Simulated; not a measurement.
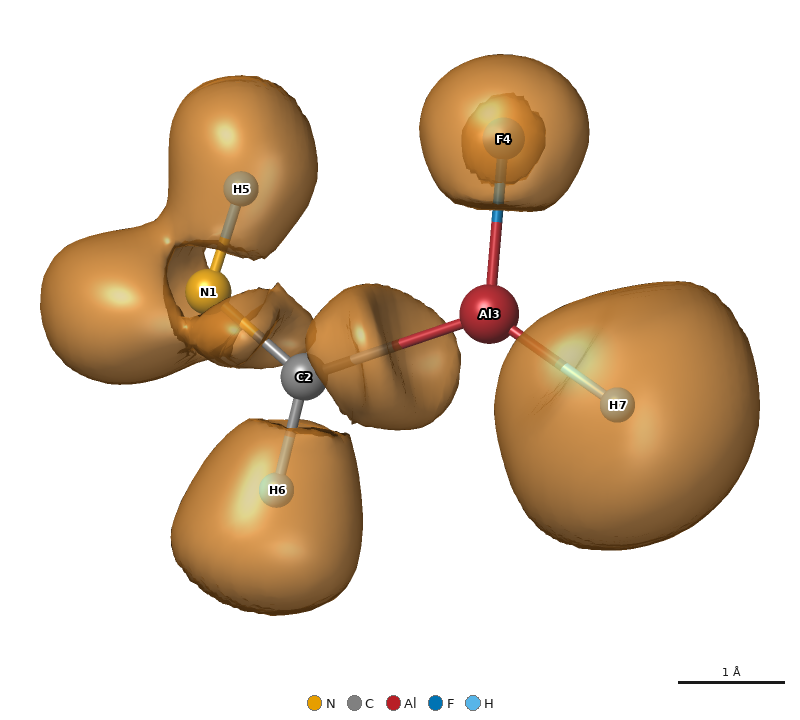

CH$_{3}$AlFN (SMILES N=[CH][AlH][F]). Isosurface of the ELF at 0.75 (orange), seen at a tilt. Core shells and regions of very low density are left out.

All numbers below come from RKS PBE0/def2-SVP.

```xyz
7

N    -0.8973    1.4505    0.2963
C     0.0942    0.7037    0.6043
Al    0.5006   -0.9972   -0.3172
F    -0.5985   -1.3292   -1.5287
H    -1.4342    1.0420   -0.4811
H     0.7215    1.0811    1.4375
H     1.6749   -2.0189   -0.0569
```

Question: Where are the electrons localised?

Answer: The surface consists of one region between bonded Al–C atoms (shared pairs), two regions around hydrogen nuclei, one region wrapped around F (its valence shell) and one joined region spread over several atoms (H, N), in which their bonds and any lone pairs are merged.

Values along some short contacts:
C–N (1.28 Å): the ELF peaks at about 0.90 between the atoms; a covalent bond. Al–F (1.67 Å): the ELF peaks at about 0.85 in the valence shell of F, 0.5 Å from its nucleus, and is about 0.25 at the midpoint.

Run time: the PBE0/def2-SVP relaxation behind this (7 atoms in its input) took 31 s on one thread of Intel Xeon Platinum 8375C (Ice Lake), with a peak memory of 0.17 GiB. The host was shared, so the time is rough. The program was a development build.
